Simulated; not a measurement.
# Be3I2: single-point calculation

The run: single-point calculation of Be3I2 (R-3c, 10 atoms in the cell). Method and program: DFT, revPBE, plane waves, PAW, no spin polarisation.

The structure was made by swapping elements on the sites of another compound; it need not be a known phase. Figures and captions count atoms from 1; the log counts them from 0 in places.

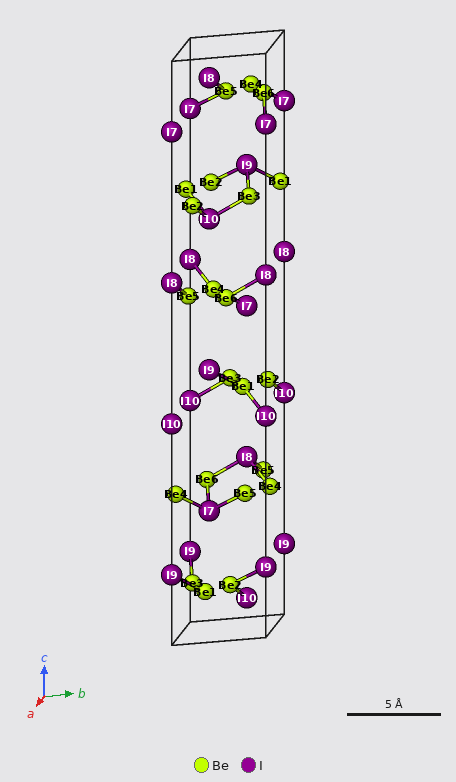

The structure as given in the input (ball-and-stick view of the cell 3 times as large as that of the calculation, set on its symmetry axes, seen slightly off an axis; atoms are numbered from 1 in the order of the input).

### Input file
```yaml
crystal:
  lattice:
    - [2.7009462692, 1.5593920555, 10.844739885]
    - [-2.7009462692, 1.5593920555, 10.844739885]
    - [0.0, -3.1187841112, 10.844739885]
  atoms:
    - { symbol: Be, position: [-0.027900772, 0.527900772, 0.75] }
    - { symbol: Be, position: [0.75, -0.027900772, 0.527900772] }
    - { symbol: Be, position: [0.527900772, 0.75, -0.027900772] }
    - { symbol: Be, position: [1.027900772, 0.472099228, 0.25] }
    - { symbol: Be, position: [0.25, 1.027900772, 0.472099228] }
    - { symbol: Be, position: [0.472099228, 0.25, 1.027900772] }
    - { symbol: I, position: [0.8791971194, 0.8791971194, 0.8791971194] }
    - { symbol: I, position: [0.6208028806, 0.6208028806, 0.6208028806] }
    - { symbol: I, position: [0.1208028806, 0.1208028806, 0.1208028806] }
    - { symbol: I, position: [0.3791971194, 0.3791971194, 0.3791971194] }
basis:
  ecutrho_ratio: 12
kpoints:
  mp_grid: { grid: [6, 6, 6], shift: [0.5, 0.5, 0.5] }
hamiltonian:
  xc: revpbe
scf:
  occupations: { method: gaussian, width: 0.1 }
output:
  forces: true
  eigenvalues: true
  stress: true
```

Launched with:
```bash
dft run input.yaml --threads 1 --pin off --max-ram 2560MiB --backend cpu --events-out ev --progress --plain --runs-dir out
```

### Output
```
basis.fft_grid_basis auto: the FFT boxes are laid along the combinations [[1, 0, -1], [0, 1, -1], [0, 0, 1]] of the cell's own vectors, 5.402, 5.402 and 11.284 Å long. The dense box has 64×64×135 points. Along the cell's own vectors, as sized, it would have 135×135×135, 4.45 times as many. Of the 12 symmetry operations that the crystal satisfies within crystal.symmetry.tolerance (time reversal apart; of a slab, those that keep its plane) the dense box along the cell's own vectors carries 12, and the one as laid loses 8 of those. basis.fft_grid_basis: typed keeps the cell's own vectors: state it where this run's energies or levels are differenced outside the engine with another run's, or held beside a run that keeps those vectors.
Engine: dft, x86_64-unknown-linux-gnu
Pseudopotentials: kind: paw
Pseudopotential: Be, paw, valence charge 2, recommended cutoff 420 eV (normal), Be.paw
Pseudopotential: I, paw, valence charge 17, recommended cutoff 420 eV (normal), I.paw
Functional definition: revPBE
  parameter kappa = 1.245
  parameter beta = 0.06672455060314922
  exchange = pbe_x(kappa = kappa, mu = beta*pi^2/3)
  correlation = pbe_c(beta = beta)
Crystal: 10 atoms, lattice volume = 274.057 Å³
Basis set: ecut = 420 eV, 5317 PW (Γ), FFT grids on a1−a3, a2−a3, a3, exchange–correlation on 128×128×270 points (8 copies of the dense FFT grid, shifted against one another)
Bands: 50, of which v1, the nominal top of the filled ones, is band 40 counted from 1 (39 counted from 0)
Symmetry: 12 space group operations
Space group: R-3c (ITA 167), of the structure as read, at distance tolerance 6.5e-5 Å
k-points: 28 of 216
Non-local potential: Be, projectors of the file, l = 0: 2, l = 1: 2, l = 2: 1
Non-local potential: I, projectors of the file, l = 0: 2, l = 1: 2, l = 2: 2, l = 3: 2
PAW form: soft (Blöchl's): semilocal exchange-correlation on the pseudo side does not see the compensation charge
PAW frozen core: Be, regenerated for the run's functional, and the local potential with it (the file was generated under x = pbe(κ = 0.804, μ = 0.2195149727645171), c = pbe(β = 0.06672455060314922))
PAW frozen core: I, regenerated for the run's functional, and the local potential with it (the file was generated under x = pbe(κ = 0.804, μ = 0.2195149727645171), c = pbe(β = 0.06672455060314922))
PAW one-centre angular grid: Be, 110 points (default); XC on 64 Gauss nodes
PAW one-centre angular grid: I, 590 points (default); XC on 64 Gauss nodes
Initial density: superposition of atomic densities (neutral atoms: chi_scale 0, normalization atom), corrected by the library's trained network
Initial wavefunctions: pseudopotential atomic-orbital guess
Functional: x = revpbe(κ = 1.245, μ = 0.2195149727645171), c = pbe(β = 0.06672455060314922)
SCF iter   1: F=—  HF=-30631.856941 eV  |F-HF|=—  |Δ(HF+E_count)|=         —  Δρ=5.47e-3  dr2=1.44e-1  ethr=1.77e-3  ⟨swp⟩=12.4  Hψ=8005  notcnv=0
preconditioner: auto → LDOS  [metal: Δε(μ)=0.026 eV  Ē_g=6.455 eV  σ=0.100 eV  W_gap=0.15  n_scr=42 (ndim 8)  ℏωp=12.7 eV  f_vac=0.110  D(μ)=8.50/eV (n_scr^D=56)  β→1.0]
SCF iter   2: F=—  HF=-30631.840173 eV  |F-HF|=—  |Δ(HF+E_count)|=   1.68e-2  Δρ=3.42e-3  dr2=5.16e-2  ethr=1.80e-4  ⟨swp⟩=2.8  Hψ=2795  notcnv=0  defer=63
SCF iter   3: F=—  HF=-30631.828228 eV  |F-HF|=—  |Δ(HF+E_count)|=   1.19e-2  Δρ=1.04e-3  dr2=3.36e-3  ethr=6.45e-5  ⟨swp⟩=2.0  Hψ=2646  notcnv=0  defer=63
SCF iter   4: F=—  HF=-30631.827800 eV  |F-HF|=—  |Δ(HF+E_count)|=   4.28e-4  Δρ=2.95e-4  dr2=4.46e-4  ethr=4.21e-6  ⟨swp⟩=2.0  Hψ=2482  notcnv=0  defer=63
SCF iter   5: F=—  HF=-30631.827907 eV  |F-HF|=—  |Δ(HF+E_count)|=   1.08e-4  Δρ=8.72e-5  dr2=5.41e-5  ethr=5.58e-7  ⟨swp⟩=2.0  Hψ=1816  notcnv=0  defer=63
SCF iter   6: F=—  HF=-30631.827907 eV  |F-HF|=—  |Δ(HF+E_count)|=   7.51e-7  Δρ=2.61e-5  dr2=2.18e-6  ethr=6.76e-8  ⟨swp⟩=2.0  Hψ=2007  notcnv=0  defer=63
SCF iter   7: F=—  HF=-30631.827907 eV  |F-HF|=—  |Δ(HF+E_count)|=   1.99e-8  Δρ=6.55e-6  dr2=2.04e-7  ethr=2.73e-9  ⟨swp⟩=2.1  Hψ=2498  notcnv=0  defer=63
SCF iter   8: F=-30631.827907 eV  HF=-30631.827907 eV  |F-HF|=5.72e-9  |Δ(HF+E_count)|=   1.65e-7  Δρ=1.52e-6  dr2=1.43e-8  ethr=1.25e-10  ⟨swp⟩=13.2  Hψ=6217  notcnv=0
SCF 1 converged in 8 iterations: F = -30631.827907 eV  dr2 = 1.43e-8
  greatest PAW one-centre occupation: 0.999 electrons in one spin orbital (limit 2), on the I atom at site 8 (counted from 0), in its partial waves of l = 2
```

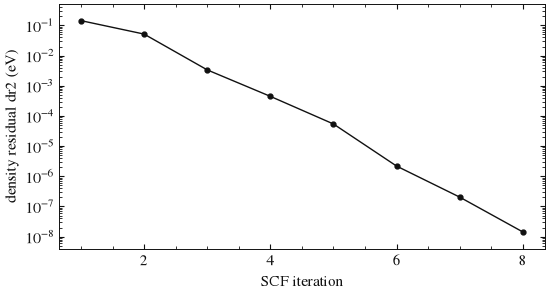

Convergence of the self-consistent field: density residual dr2 against the SCF iteration. The residual falls at every step.

```
SCF converged after 8 iterations
Free energy (F): -30631.827907 eV
Harris-Foulkes:  -30631.827907 eV  (|F-HF|=5.72e-9)
Internal energy: -30631.784128 eV  (E = F + TS)
E sigma→0 (E₀):  -30631.806017 eV
Entropy (-TS):   -0.043779 eV (-4.378 meV/atom)
Fermi energy:    5.917114 eV
--- Per-component energies (eV) ---
  E_band       = -1695.360965
  E_kinetic    = 859.666167
  E_local      = -9402.881819  (includes V_loc(G=0)·N_el)
  E_nonlocal   = -338.172709
  E_hartree    = 4739.651746
  E_xc         = -620.417838
  E_vxc        = -623.975255  (∫ρ·V_xc dr)
  E_paw        = -19650.161757  (= ΣΔE_a)
  E_vpaw       = -1669.295757  (= ΣTr[D̂ρ^β])
  E_aug_tail   = 0.000001  (compensation charges beyond the density's cutoff)
  E_ewald      = -6219.257376
  E_core_change = -0.210543  (= ΣΔE_core)
  E_smearing   = -0.043779  (= −TS)
  E_closure    = -0.000000  (closes the sum)
  Σ components = -30631.827907   (vs F -30631.827907, Δ=0.00e0)
--- Forces (eV/Å), atoms counted from 1 ---
  atom   1  Be     0.00772880    -0.00000000     0.00000000
  atom   2  Be    -0.00386440     0.00669334     0.00000000
  atom   3  Be    -0.00386440    -0.00669334    -0.00000000
  atom   4  Be    -0.00772880     0.00000000    -0.00000000
  atom   5  Be     0.00386440    -0.00669334    -0.00000000
  atom   6  Be     0.00386440     0.00669334     0.00000000
  atom   7  I      0.00000000     0.00000000    -0.04735694
  atom   8  I      0.00000000    -0.00000000     0.04735694
  atom   9  I     -0.00000000    -0.00000000     0.04735694
  atom  10  I     -0.00000000     0.00000000    -0.04735694
  max |Σ_I F_I| component: 2.78e-17 eV/Å
--- Stress (GPa, compression-positive) ---
        0.921311       0.000000      -0.000000
        0.000000       0.921311       0.000000
       -0.000000       0.000000       0.855548
  P = ⅓ Tr σ = 0.8994 GPa (8.994 kbar)
--- Band table (eV; the first three rows and the last of 28) ---
  k-point 0: bands = ["-41.4995", "-41.4995", "-41.4995", "-41.4995", "-41.4993", "-41.4993", "-41.4993", "-41.4993", "-41.4593", "-41.4593", "-41.4591", "-41.4591", "-41.4583", "-41.4583", "-41.4582", "-41.4582", "-41.4400", "-41.4399", "-41.4396", "-41.4396", "-9.6049", "-9.4562", "-8.9417", "-8.7639", "-0.2392", "-0.1926", "-0.1866", "-0.1866", "-0.0559", "-0.0559", "0.5269", "0.5269", "0.7826", "0.7826", "0.9023", "1.3087", "1.8476", "1.9852", "4.8237", "5.5437", "5.5437", "5.5952", "5.8100", "5.8100", "7.3347", "7.3347", "7.5881", "7.9828", "7.9828", "9.4908"]
  k-point 1: bands = ["-41.4996", "-41.4995", "-41.4995", "-41.4995", "-41.4993", "-41.4993", "-41.4993", "-41.4993", "-41.4593", "-41.4592", "-41.4591", "-41.4591", "-41.4583", "-41.4583", "-41.4583", "-41.4581", "-41.4399", "-41.4399", "-41.4396", "-41.4396", "-9.5489", "-9.4217", "-8.9570", "-8.8111", "-0.7765", "-0.4524", "-0.3461", "-0.3116", "-0.2464", "-0.2363", "0.5414", "0.7086", "0.8018", "0.9188", "1.4081", "1.7318", "1.8774", "2.0546", "5.0176", "5.5394", "5.5414", "5.8514", "5.8833", "5.9777", "7.5545", "7.5741", "7.8772", "8.2916", "8.4091", "9.0541"]
  k-point 2: bands = ["-41.4996", "-41.4996", "-41.4995", "-41.4995", "-41.4993", "-41.4993", "-41.4992", "-41.4992", "-41.4593", "-41.4592", "-41.4591", "-41.4590", "-41.4585", "-41.4584", "-41.4583", "-41.4581", "-41.4399", "-41.4399", "-41.4397", "-41.4396", "-9.4129", "-9.3221", "-9.0226", "-8.9253", "-1.2950", "-1.1003", "-0.5653", "-0.5001", "-0.4459", "-0.4011", "0.9053", "0.9063", "0.9360", "1.0761", "1.4208", "1.6532", "2.3095", "2.3577", "5.3060", "5.8676", "6.2176", "6.3220", "6.4625", "6.5172", "7.7731", "7.8264", "8.1030", "8.7040", "8.7906", "9.4134"]
  k-point 27: bands = ["-41.4996", "-41.4995", "-41.4995", "-41.4995", "-41.4993", "-41.4993", "-41.4993", "-41.4993", "-41.4593", "-41.4592", "-41.4591", "-41.4591", "-41.4584", "-41.4583", "-41.4582", "-41.4581", "-41.4399", "-41.4399", "-41.4396", "-41.4396", "-9.5003", "-9.4852", "-8.8861", "-8.8672", "-0.7046", "-0.5587", "-0.3826", "-0.3812", "-0.1970", "-0.1177", "0.5359", "0.6712", "0.7607", "0.9409", "1.5500", "1.5515", "1.9449", "2.0688", "5.1771", "5.3102", "5.7070", "5.7450", "5.8462", "5.9521", "7.6799", "7.7053", "7.7785", "8.1401", "8.6703", "8.8990"]
```

### Key numbers

| quantity | value |
| --- | --- |
| outcome | converged |
| space group (tolerance 0.01 Å) | R-3c (167) |
| electrons treated | 80 |
| free energy | −30631.8279 eV |
| Fermi energy | 5.917 eV |
| gap on the k-point mesh | none (metallic) |
| pressure | 0.90 GPa |
| largest force (length of the vector) | 0.047 eV/Å |
| hardware | 1 thread of Intel Xeon (Granite Rapids), 192 GiB of memory available, shared host |
| wall time | 15 s |
| peak memory | 1.1 GiB |

### Notes

Settings chosen away from the usual ones: basis.ecutrho_ratio set to 12; kpoints.mp_grid.shift set to [0.5, 0.5, 0.5]; hamiltonian.xc set to revpbe (from pbe); basis.ecutwfc removed.
